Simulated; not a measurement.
# BN (model cell, started as rocksalt type): a soft mode frozen in

Aim: this structure of BN (model cell, started as rocksalt type) is to be tested for unstable modes, and one is followed downhill.

Main program and level: unnamed code; DFT PBEsol, scalar-relativistic, plane waves, PAW; PAW set soft_1.

The structure was built from a prototype and need not be the compound's stable phase.

## Step 1: Starting point

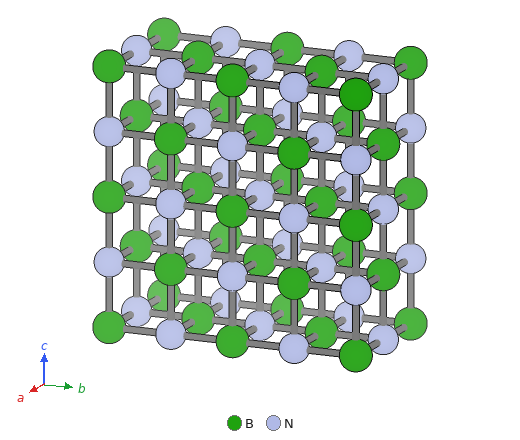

The starting structure, seen slightly off an axis (boron green, nitrogen light blue). 1×2×2 cells are drawn. This picture shows the conventional cell, with its axes. Some periodic images of atoms are drawn too.

## Step 2: Phonons on a q mesh

The cell comes from relaxations at this level that are not shown. Stability and thermal properties need the whole zone. Linear response on a 6×6×6 q mesh gives force constants as far as a supercell of that size would, and the tensors from the zone-centre run are typed in so that the long-range dipole term is interpolated apart.

Contents of input.yaml:

```yaml
crystal:
  lattice:
    - [0.0, 1.7411762025, 1.7411762025]
    - [1.7411762025, 0.0, 1.7411762025]
    - [1.7411762025, 1.7411762025, 0.0]
  atoms:
    - { symbol: B, position: [0.0, 0.0, 0.0] }
    - { symbol: "N", position: [0.5, 0.5, 0.5] }
kpoints:
  mp_grid: { grid: [12, 12, 12] }
hamiltonian:
  xc: pbesol
  pseudopotentials: { kind: paw, paw: { folder: soft_1 }, xc_functional: pbe }
scf:
  occupations: { method: fixed }
output:
  eigenvalues: true
phonons:
  method: dfpt
  qmesh: [6, 6, 6]
  temperatures: { t_max: 1000, t_step: 50 }
  qpath:
    path:
      - [[0.0, 0.0, 0.0], [0.5, 0.0, 0.5], [0.625, 0.25, 0.625]]
      - [[0.375, 0.375, 0.75], [0.0, 0.0, 0.0], [0.5, 0.5, 0.5], [0.5, 0.25, 0.75], [0.5, 0.0, 0.5]]
    npoints: 10
  non_analytic_term:
    high_frequency_dielectric_tensor: [[8.5652, 0.0, 0.0], [0.0, 8.5652, 0.0], [0.0, 0.0, 8.5652]]
    born_effective_charges:
      - { species: B, tensor: [[3.8412, 0.0, 0.0], [0.0, 3.8412, 0.0], [0.0, 0.0, 3.8412]] }
      - { species: "N", tensor: [[-3.8412, 0.0, 0.0], [0.0, -3.8412, 0.0], [0.0, 0.0, -3.8412]] }
    source: "zone-centre run at this cell"
```

Command:

```bash
$ dft run input.yaml --threads 4 --pin off --max-ram 10240MiB --backend cpu --events-out ev --progress --plain --runs-dir out
```

Numbers of over 12 decimals in the logs are rounded to 6 here.

Output:

```text
Engine: dft, x86_64-unknown-linux-gnu
Pseudopotentials: kind: paw
Pseudopotential: B, paw, valence charge 3, recommended cutoff 420 eV (normal), soft_1/B.paw
Pseudopotential: N, paw, valence charge 5, recommended cutoff 420 eV (normal), soft_1/N.paw
Functional definition: PBEsol
  exchange = pbesol_x
  correlation = pbesol_c
Crystal: 2 atoms, lattice volume = 10.557 Å³
Basis set: ecut = 420 eV, 181 PW (Γ), exchange–correlation on 36×36×36 points (8 copies of the dense FFT grid, shifted against one another)
Bands: 8, of which v1, the nominal top of the filled ones, is band 4 counted from 1 (3 counted from 0)
Symmetry: 48 space group operations
k-points: 72 of 1728
Non-local potential: B, projectors of the file, l = 0: 2, l = 1: 2, l = 2: 1
Non-local potential: N, projectors of the file, l = 0: 2, l = 1: 2, l = 2: 1
PAW form: soft (Blöchl's): semilocal exchange-correlation on the pseudo side does not see the compensation charge
PAW frozen core: B, regenerated for the run's functional, and the local potential with it (the file was generated under x = pbe(κ = 0.804, μ = 0.219515), c = pbe(β = 0.066725))
PAW frozen core: N, regenerated for the run's functional, and the local potential with it (the file was generated under x = pbe(κ = 0.804, μ = 0.219515), c = pbe(β = 0.066725))
PAW one-centre angular grid: B, 110 points (default); XC on 64 Gauss nodes
PAW one-centre angular grid: N, 110 points (default); XC on 64 Gauss nodes
Initial density: superposition of atomic densities (chi_scale 0.1, normalization cell, long waves kept (reshape's long-wave potential 0.00 eV rms))
Initial wavefunctions: pseudopotential atomic-orbital guess
Functional: x = pbesol(κ = 0.804, μ = 0.123457), c = pbesol(β = 0.046)
SCF iter   1: F=—  HF=-530.916076 eV  |F-HF|=—  |Δ(HF+E_count)|=         —  Δρ=1.31e-1  dr2=1.53e0  ethr=3.10e-3  ⟨swp⟩=3.7  Hψ=3290  notcnv=0  defer=131
preconditioner: auto → none  [insulator: Δε(μ)=2.543 eV  Ē_g=19.100 eV  n_scr=0 (ndim 8)  ℏωp=32.3 eV  f_vac=0.000  ε∞_Penn≈3.9]
SCF iter   2: F=—  HF=-530.507677 eV  |F-HF|=—  |Δ(HF+E_count)|=   4.08e-1  Δρ=5.52e-2  dr2=1.74e-1  ethr=3.10e-3  ⟨swp⟩=2.1  Hψ=1679  notcnv=0  defer=27
SCF iter   3: F=—  HF=-530.469616 eV  |F-HF|=—  |Δ(HF+E_count)|=   3.81e-2  Δρ=1.96e-2  dr2=1.37e-2  ethr=2.18e-3  ⟨swp⟩=2.6  Hψ=877  notcnv=0  defer=138
SCF iter   4: F=—  HF=-530.473175 eV  |F-HF|=—  |Δ(HF+E_count)|=   3.56e-3  Δρ=1.07e-3  dr2=6.67e-5  ethr=1.71e-4  ⟨swp⟩=2.0  Hψ=736  notcnv=0  defer=140
SCF iter   5: F=—  HF=-530.473181 eV  |F-HF|=—  |Δ(HF+E_count)|=   5.70e-6  Δρ=2.50e-4  dr2=3.20e-6  ethr=8.33e-7  ⟨swp⟩=1.7  Hψ=700  notcnv=0  defer=48
SCF iter   6: F=—  HF=-530.473181 eV  |F-HF|=—  |Δ(HF+E_count)|=   4.35e-8  Δρ=2.70e-5  dr2=4.32e-8  ethr=4.00e-8  ⟨swp⟩=2.1  Hψ=856  notcnv=0  defer=1
SCF iter   7: F=—  HF=-530.473181 eV  |F-HF|=—  |Δ(HF+E_count)|=   1.24e-7  Δρ=1.85e-6  dr2=1.60e-10  ethr=5.40e-10  ⟨swp⟩=1.8  Hψ=702  notcnv=0
SCF iter   8: F=-530.473181 eV  HF=-530.473181 eV  |F-HF|=6.82e-13  |Δ(HF+E_count)|=  2.73e-12  Δρ=2.02e-7  dr2=1.43e-12  ethr=1.00e-12  ⟨swp⟩=5.7  Hψ=2552  notcnv=0
SCF 1 converged in 8 iterations: F = -530.473181 eV  dr2 = 1.43e-12
  greatest PAW one-centre occupation: 0.788 electrons in one spin orbital (limit 2), on the N atom at site 1 (counted from 0), in its partial waves of l = 0
NSCF: frozen V_eff on 72 k-points
NSCF: frozen V_eff on 163 k-points
DFPT response loops at q = (0, 0, 0) (fractional): preconditioner auto → none (the input reference at scf.mixing.eps_inf says where Resta's filter doesn't serve); β = 0.50; Broyden in place of MSR1
NSCF: frozen V_eff on 1872 k-points
DFPT response loops at q = (0, 0, 0.166667) (fractional): mixed as the last ones told, above
NSCF: frozen V_eff on 1872 k-points
DFPT response loops at q = (0, 0, 0.333333) (fractional): mixed as the last ones told, above
NSCF: frozen V_eff on 952 k-points
DFPT response loops at q = (0, 0, -0.5) (fractional): preconditioner auto → Resta (q_TF=auto, 2.605 Å⁻¹)  ε∞=6.8 (no band partly filled); β = 1.00, the filter's whole step (`scf.mixing.beta` (0.50) is not read by the response loops at its default; to damp them type it under 1.00, their step now; it binds the ground state too); Broyden in place of MSR1
NSCF: frozen V_eff on 1020 k-points
DFPT response loops at q = (0, 0.166667, 0.166667) (fractional): preconditioner auto → none (the input reference at scf.mixing.eps_inf says where Resta's filter doesn't serve); β = 0.50; Broyden in place of MSR1
NSCF: frozen V_eff on 3456 k-points
DFPT response loops at q = (0, 0.166667, 0.333333) (fractional): mixed as the last ones told, above
NSCF: frozen V_eff on 3456 k-points
DFPT response loops at q = (0, 0.166667, -0.5) (fractional): mixed as the last ones told, above
NSCF: frozen V_eff on 3456 k-points
DFPT response loops at q = (0, 0.166667, -0.333333) (fractional): mixed as the last ones told, above
NSCF: frozen V_eff on 1872 k-points
DFPT response loops at q = (0, 0.166667, -0.166667) (fractional): mixed as the last ones told, above
NSCF: frozen V_eff on 1020 k-points
DFPT response loops at q = (0, 0.333333, 0.333333) (fractional): mixed as the last ones told, above
NSCF: frozen V_eff on 3456 k-points
DFPT response loops at q = (0, 0.333333, -0.5) (fractional): mixed as the last ones told, above
NSCF: frozen V_eff on 1872 k-points
DFPT response loops at q = (0, 0.333333, -0.333333) (fractional): mixed as the last ones told, above
NSCF: frozen V_eff on 560 k-points
DFPT response loops at q = (0, -0.5, -0.5) (fractional): mixed as the last ones told, above
NSCF: frozen V_eff on 1872 k-points
DFPT response loops at q = (0.166667, 0.333333, -0.5) (fractional): mixed as the last ones told, above
NSCF: frozen V_eff on 3456 k-points
DFPT response loops at q = (0.166667, 0.333333, -0.333333) (fractional): mixed as the last ones told, above
NSCF: frozen V_eff on 1020 k-points
DFPT response loops at q = (0.166667, -0.5, -0.333333) (fractional): mixed as the last ones told, above
SCF converged after 8 iterations
Free energy (F): -530.473181 eV
Harris-Foulkes:  -530.473181 eV  (|F-HF|=6.82e-13)
Internal energy: -530.473181 eV  (E = F + TS)
E sigma→0 (E₀):  -530.473181 eV
Fermi energy:    14.751726 eV
--- Per-component energies (eV) ---
  E_band       = 47.283131
  E_kinetic    = 181.478388
  E_local      = -108.812233  (includes V_loc(G=0)·N_el)
  E_nonlocal   = 42.256398
  E_hartree    = 34.983919
  E_xc         = -92.366878
  E_vxc        = -114.763340  (∫ρ·V_xc dr)
  E_paw        = -198.169731  (= ΣΔE_a)
  E_vpaw       = -22.844823  (= ΣTr[D̂ρ^β])
  E_aug_tail   = 0.000912  (compensation charges beyond the density's cutoff)
  E_ewald      = -389.886764
  E_core_change = 0.042810  (= ΣΔE_core)
  E_smearing   = -0.000000  (= −TS)
  E_closure    = 0.000000  (closes the sum)
  Σ components = -530.473181   (vs F -530.473181, Δ=0.00e0)
--- Band table (eV; the first three rows and the last of 72) ---
  k-point 0: bands = ["-7.9461", "13.8130", "13.8130", "13.8130", "24.1389", "26.8412", "26.8412", "26.8412"]
  k-point 1: bands = ["-7.7487", "12.9671", "13.7961", "13.7961", "24.3449", "26.1661", "26.1661", "26.7163"]
  k-point 2: bands = ["-7.1615", "10.8646", "13.7698", "13.7698", "24.2049", "24.6128", "24.6128", "26.9083"]
  k-point 71: bands = ["0.4063", "5.0465", "5.0465", "7.6743", "21.9492", "22.5741", "29.1623", "29.1623"]
--- Phonons (Γ-DFPT): 2 representative perturbations + reference (Σ response iterations 6) ---
  ASR residual: 5.273e-5 → 0.000e0 eV/Å²; symmetrization residual: 2.945e-7 eV/Å²
  ASR residual per site (eV/Å²): 1.28e-5 5.27e-5
  Γ frequencies (cm⁻¹): -685.64 -685.64 -685.64 0.00 0.00 0.00
--- Phonons (arbitrary-q DFPT): 16 irreducible q on the 6×6×6 mesh ---
  q = [0.0000, 0.0000, 0.0000] (star 1, of the zone-centre solve; hermiticity 5.58e-8, symmetrization 7.58e-15): -685.64 -685.64 -685.64 -0.00 -0.00 -0.00
  q = [0.0000, 0.0000, 0.1667] (star 8, 2 solved perturbations on 936 of 1728 k-point pairs; hermiticity 3.71e-8, symmetrization 1.66e-12): -628.89 -628.89 205.04 205.04 464.62 981.28
  q = [0.0000, 0.0000, 0.3333] (star 8, 2 solved perturbations on 936 of 1728 k-point pairs; hermiticity 4.91e-9, symmetrization 2.05e-12): -474.18 -474.18 263.16 263.16 785.68 1065.87
  q = [0.0000, 0.0000, -0.5000] (star 4, 2 solved perturbations on 476 of 1728 k-point pairs; hermiticity 5.15e-15, symmetrization 2.37e-14): -275.42 -275.42 120.72 120.72 900.47 1092.58
  q = [0.0000, 0.1667, 0.1667] (star 6, 4 solved perturbations in 1608 linear systems a pass and spin channel, the states on 510 of 1728 k-point pairs; hermiticity 1.93e-8, symmetrization 9.99e-13): -634.13 -634.13 340.01 341.83 341.83 921.14
  q = [0.0000, 0.1667, 0.3333] (star 24, 4 solved perturbations in 5328 linear systems a pass and spin channel, the states on 1728 of 1728 k-point pairs; hermiticity 2.37e-8, symmetrization 8.80e-15): -547.80 -471.57 300.30 409.08 643.05 948.63
  q = [0.0000, 0.1667, -0.5000] (star 24, 4 solved perturbations in 5328 linear systems a pass and spin channel, the states on 1728 of 1728 k-point pairs; hermiticity 3.11e-8, symmetrization 2.23e-12): -382.68 -122.53 234.36 350.01 844.79 951.54
  q = [0.0000, 0.1667, -0.3333] (star 24, 4 solved perturbations in 5328 linear systems a pass and spin channel, the states on 1728 of 1728 k-point pairs; hermiticity 3.88e-8, symmetrization 4.74e-12): -440.36 -230.91 -61.24 499.86 800.15 968.33
  q = [0.0000, 0.1667, -0.1667] (star 12, 4 solved perturbations in 2892 linear systems a pass and spin channel, the states on 936 of 1728 k-point pairs; hermiticity 3.36e-8, symmetrization 1.91e-14): -585.92 -496.95 152.21 510.06 572.28 977.95
  q = [0.0000, 0.3333, 0.3333] (star 6, 4 solved perturbations in 1608 linear systems a pass and spin channel, the states on 510 of 1728 k-point pairs; hermiticity 2.67e-8, symmetrization 5.02e-12): -527.43 -527.43 401.65 469.19 469.19 881.32
  q = [0.0000, 0.3333, -0.5000] (star 24, 4 solved perturbations in 5328 linear systems a pass and spin channel, the states on 1728 of 1728 k-point pairs; hermiticity 4.58e-8, symmetrization 3.22e-12): -445.59 -234.19 143.14 455.80 640.25 858.73
  q = [0.0000, 0.3333, -0.3333] (star 12, 4 solved perturbations in 2892 linear systems a pass and spin channel, the states on 936 of 1728 k-point pairs; hermiticity 4.87e-8, symmetrization 7.58e-15): -339.96 -313.14 348.93 532.62 788.32 820.55
  q = [0.0000, -0.5000, -0.5000] (star 3, 4 solved perturbations in 886 linear systems a pass and spin channel, the states on 280 of 1728 k-point pairs; hermiticity 3.69e-8, symmetrization 1.00e-14): -470.03 -470.03 68.41 482.24 482.24 859.90
  q = [0.1667, 0.3333, -0.5000] (star 24, 6 solved perturbations on 936 of 1728 k-point pairs; hermiticity 4.65e-8, symmetrization 1.82e-15): -475.51 -191.40 156.03 598.13 640.94 897.34
  q = [0.1667, 0.3333, -0.3333] (star 24, 4 solved perturbations in 5208 linear systems a pass and spin channel, the states on 1728 of 1728 k-point pairs; hermiticity 4.34e-8, symmetrization 3.22e-12): -314.45 -311.24 386.36 493.26 810.63 811.68
  q = [0.1667, -0.5000, -0.3333] (star 12, 6 solved perturbations on 510 of 1728 k-point pairs; hermiticity 4.85e-8, symmetrization 3.36e-12): -410.15 -241.30 257.60 549.36 668.78 823.40
  sum rule: each row above includes the acoustic sum rule's correction from the zone centre's row sums; it moved no ω² by more than (1.01 cm⁻¹)²
  mesh force constants: q→R imaginary residual 2.24e-16; ASR residual 5.273e-5 → 0.000e0 eV/Å²; symmetrization residual 1.243e-14 eV/Å²
  interpolated dispersion: 63 rows × 6 modes
  density of states and harmonic sums: on the 30×30×30 q-mesh, interpolated from the force constants of a 6×6×6 supercell (with the dipole–dipole term of supplied tensors)
  largest difference from the sums on the solved wave vectors: F 1.36e-2 eV, S 2.23e-5 and C_V 8.50e-6 eV/K
  zero-point energy: 0.141744 eV/cell   skipped modes (ω ≤ 0): 1535, of them read as no rigid motion or as one in doubt: 1532 (2.030e0 modes/cell left out, lowest -685.64 cm⁻¹)   left out of the sums: 3.38e-1 of the cell's modes: C_V's classical limit lies that fraction below 3 k_B per atom; for a crystal, a wire or a layer, F and S can be off by more, and a phonons.interpolated_qmesh denser along its periods is the remedy for the sampling
```

Run time: 78 s. Hardware: 4 threads of Intel Xeon Platinum 8375C at 2.90GHz (Ice Lake), shared host; peak memory 0.79 GiB.

Numbers from this step:

```yaml
gap_on_the_k_mesh: 1.282 eV
volume_per_atom: 5.279 Å³
sum_rule_residual_before_enforcement: 5.27e-5 eV/Å²
lowest_frequency_on_the_path: -685.6 cm⁻¹
point_group: m-3m
highest_frequency_on_the_path_or_at_a_solved_wavevector: 1093 cm⁻¹
highest_optical_mode_at_the_zone_centre_no_lo_to_term: -685.6 cm⁻¹
lowest_optical_zone_centre_mode: -685.6 cm⁻¹
lowest_mode_on_the_q_mesh_acoustic_modes_at_gamma_apart: -685.6 cm⁻¹
```

Frequencies (cm⁻¹) solved at each irreducible wavevector; negative means imaginary. Frequencies by wavevector, by row:

| q in reciprocal lattice units | star | mode 1 | mode 2 | mode 3 | mode 4 | mode 5 | mode 6 |
| --- | --- | --- | --- | --- | --- | --- | --- |
| 0 0 0 | 1 | -685.6 | -685.6 | -685.6 | 0 | 0 | 0 |
| 0 0 0.1667 | 8 | -628.9 | -628.9 | 205 | 205 | 464.6 | 981.3 |
| 0 0 0.3333 | 8 | -474.2 | -474.2 | 263.2 | 263.2 | 785.7 | 1066 |
| 0 0 -0.5 | 4 | -275.4 | -275.4 | 120.7 | 120.7 | 900.5 | 1093 |
| 0 0.1667 0.1667 | 6 | -634.1 | -634.1 | 340 | 341.8 | 341.8 | 921.1 |
| 0 0.1667 0.3333 | 24 | -547.8 | -471.6 | 300.3 | 409.1 | 643 | 948.6 |
| 0 0.1667 -0.5 | 24 | -382.7 | -122.5 | 234.4 | 350 | 844.8 | 951.5 |
| 0 0.1667 -0.3333 | 24 | -440.4 | -230.9 | -61.2 | 499.9 | 800.1 | 968.3 |
| 0 0.1667 -0.1667 | 12 | -585.9 | -496.9 | 152.2 | 510.1 | 572.3 | 978 |
| 0 0.3333 0.3333 | 6 | -527.4 | -527.4 | 401.6 | 469.2 | 469.2 | 881.3 |
| 0 0.3333 -0.5 | 24 | -445.6 | -234.2 | 143.1 | 455.8 | 640.2 | 858.7 |
| 0 0.3333 -0.3333 | 12 | -340 | -313.1 | 348.9 | 532.6 | 788.3 | 820.5 |
| 0 -0.5 -0.5 | 3 | -470 | -470 | 68.4 | 482.2 | 482.2 | 859.9 |
| 0.1667 0.3333 -0.5 | 24 | -475.5 | -191.4 | 156 | 598.1 | 640.9 | 897.3 |
| 0.1667 0.3333 -0.3333 | 24 | -314.4 | -311.2 | 386.4 | 493.3 | 810.6 | 811.7 |
| 0.1667 -0.5 -0.3333 | 12 | -410.1 | -241.3 | 257.6 | 549.4 | 668.8 | 823.4 |

Interpolated from a 6×6×6 q mesh, with the LO-TO term (at Γ the limit along the path; where Γ stands inside the path, tables give the limit on arrival). The phonon branches at the labelled points (cm⁻¹):

| point | branch 1 | branch 2 | branch 3 | branch 4 | branch 5 | branch 6 |
| --- | --- | --- | --- | --- | --- | --- |
| Γ | -686 | -686 | 0 | 0 | 0 | 920 |
| X | -470 | -470 | 68 | 482 | 482 | 860 |
| U | -384 | -260 | 373 | 417 | 738 | 821 |
| jump to K | -384 | -260 | 373 | 417 | 738 | 821 |
| Γ | -686 | -686 | 0 | 0 | 0 | 920 |
| L | -275 | -275 | 121 | 121 | 900 | 1093 |
| W | -339 | -339 | 379 | 579 | 768 | 768 |
| X | -470 | -470 | 68 | 482 | 482 | 860 |

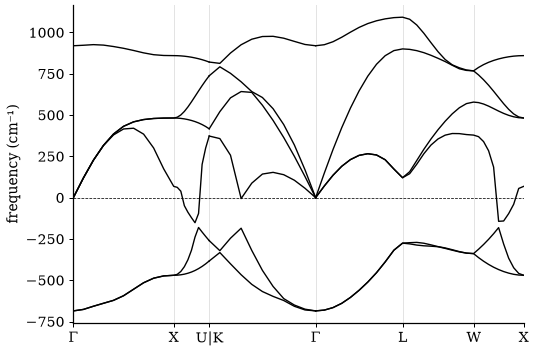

Phonon branches along the path.

Symmetry leaves 16 wavevectors to solve. The lowest mode among them, the acoustic zeros apart, lies at Γ and is imaginary, 685.6i cm⁻¹, so the energy falls along it.

## Step 3: The mode frozen in, largest atomic shift 0 Å

The mode followed lies at Γ with frequency 685.6i cm⁻¹ and is 3-fold degenerate, the softest among the wavevectors solved. At small amplitude the distorted cell has space group no. 160 by a symmetry search on the positions. The undistorted cell that holds it gives the zero of energy on the same k mesh.

input.yaml, the sections that differ from step 2:

```yaml
scf:
  occupations: { method: gaussian, width: 0.02 }
output:
  forces: true
  stress: true
  eigenvalues: true
# crystal, kpoints, hamiltonian: as in step 2
# phonons: removed
```

Output:

```text
[...]
Crystal: 2 atoms, lattice volume = 10.557 Å³
Basis set: ecut = 420 eV, 181 PW (Γ), exchange–correlation on 36×36×36 points (8 copies of the dense FFT grid, shifted against one another)
Bands: 8, of which v1, the nominal top of the filled ones, is band 4 counted from 1 (3 counted from 0)
Symmetry: 48 space group operations
[...]
k-points: 72 of 1728
[...]
Free energy (F): -530.473181 eV
[...]
Internal energy: -530.473181 eV  (E = F + TS)
E sigma→0 (E₀):  -530.473181 eV
Fermi energy:    15.392890 eV
[...]
--- Stress (GPa, compression-positive) ---
        0.002024      -0.000000       0.000000
       -0.000000       0.002024       0.000000
        0.000000      -0.000000       0.002024
  P = ⅓ Tr σ = 0.0020 GPa (0.020 kbar)
--- Band table (eV; the first three rows and the last of 72) ---
[...]
[key lines of the parts left out:]
SCF converged after 6 iterations
```

The job ended after 0.25 s (4 threads; peak memory 0.3 GiB; 0.63 s of CPU time).

Numbers from this step:

```
pressure                         : 0.002024 GPa
energy from the undistorted cell : 0 meV/atom
```

At this level the gap is 1.28 eV on the k-mesh of the self-consistent run, which can miss the band edges.

## Step 4: The mode frozen in, largest atomic shift 0.6 Å

The atoms are moved along the unstable eigenvector, the largest shift by 0.6 Å, with the cell fixed.

input.yaml, the sections that differ from step 3:

```yaml
crystal:
  lattice:
    - [0.0, 1.7411762025, 1.7411762025]
    - [1.7411762025, 0.0, 1.7411762025]
    - [1.7411762025, 1.7411762025, 0.0]
  atoms:
    - { symbol: B, position: [-0.2984277189, 0.0994759063, 0.0994759063] }
    - { symbol: "N", position: [0.7303136747, 0.4232287751, 0.4232287751] }
# kpoints, hamiltonian, scf, output: as in step 3
```

Output:

```text
[...]
Crystal: 2 atoms, lattice volume = 10.557 Å³
Basis set: ecut = 420 eV, 181 PW (Γ), exchange–correlation on 36×36×36 points (8 copies of the dense FFT grid, shifted against one another)
Bands: 8, of which v1, the nominal top of the filled ones, is band 4 counted from 1 (3 counted from 0)
Symmetry: 6 space group operations
[...]
k-points: 189 of 1728 (time reversal used)
[...]
atom   1  B      1.66589491    -1.66589491    -1.66589491
  atom   2  N     -1.66587431     1.66587431     1.66587431
  max |Σ_I F_I| component: 2.06e-5 eV/Å
--- Stress (GPa, compression-positive) ---
       79.582476     -18.551295     -18.551295
      -18.551295      79.582476      18.551295
      -18.551295      18.551295      79.582476
  P = ⅓ Tr σ = 79.5825 GPa (795.825 kbar)
--- Band table (eV; the first three rows and the last of 189) ---
[...]
[key lines of the parts left out:]
SCF converged after 7 iterations
Free energy (F): -532.418185 eV
Fermi energy:    15.236315 eV
```

The job ended after 0.55 s (4 threads; peak memory 0.31 GiB).

Numbers from this step:

```yaml
pressure: 79.58 GPa
gap_on_the_k_mesh: 1.550 eV
energy_from_the_undistorted_cell: -972.5 meV/atom
```

The energy, extrapolated to zero smearing, is -972.50 meV/atom against the undistorted cell.

The run ends at a pressure of 79.58 GPa, with forces up to 2.9 eV/Å.

[end of part 1 of 3]

[Logs are printed without paths, hosts, clocks, repeated set-up lines and the standing remarks that a program may print on its own settings, such as how far it seeks lower states.]

[Hosts, paths, dates, database ids (printed as entryN), source tags and the programs' standing remarks are cut or masked in the printed files.]
